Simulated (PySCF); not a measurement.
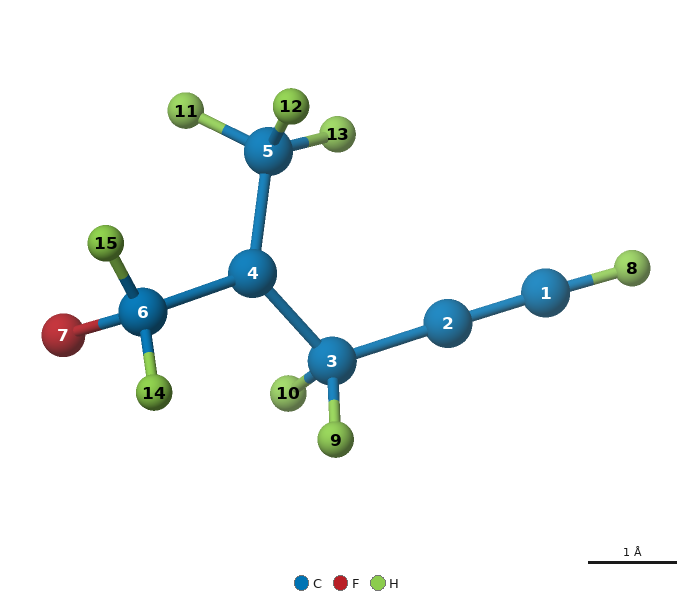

The atoms are numbered. Charge +1, singlet. Geometry: an image of a reaction path computed with GFN2-xTB, not a minimum.

Estimate the angles C1–C2–C3, C2–C3–C4, C2–C3–H9, C2–C3–H10, C3–C4–C5, C3–C4–C6, C4–C3–H10, C4–C5–H11, C4–C6–F7, C4–C6–H15, C5–C4–C6, F7–C6–H15.

```json
{"angle": "C1–C2–C3", "degrees": "176.3"}
{"angle": "C2–C3–C4", "degrees": "117.3"}
{"angle": "C2–C3–H9", "degrees": "111.1"}
{"angle": "C2–C3–H10", "degrees": "107.6"}
{"angle": "C3–C4–C5", "degrees": "122.4"}
{"angle": "C3–C4–C6", "degrees": "118.6"}
{"angle": "C4–C3–H10", "degrees": "102.7"}
{"angle": "C4–C5–H11", "degrees": "110.9"}
{"angle": "C4–C6–F7", "degrees": "106.2"}
{"angle": "C4–C6–H15", "degrees": "112.1"}
{"angle": "C5–C4–C6", "degrees": "118.7"}
{"angle": "F7–C6–H15", "degrees": "107.2"}
```

The PBE0/pcSseg-1 NMR shielding run behind this (15 atoms in its input) took 18 s of wall time on one thread of Intel Xeon Platinum 8488C, with a peak memory of 0.75 GiB. The host was shared with other jobs, which can slow a run.
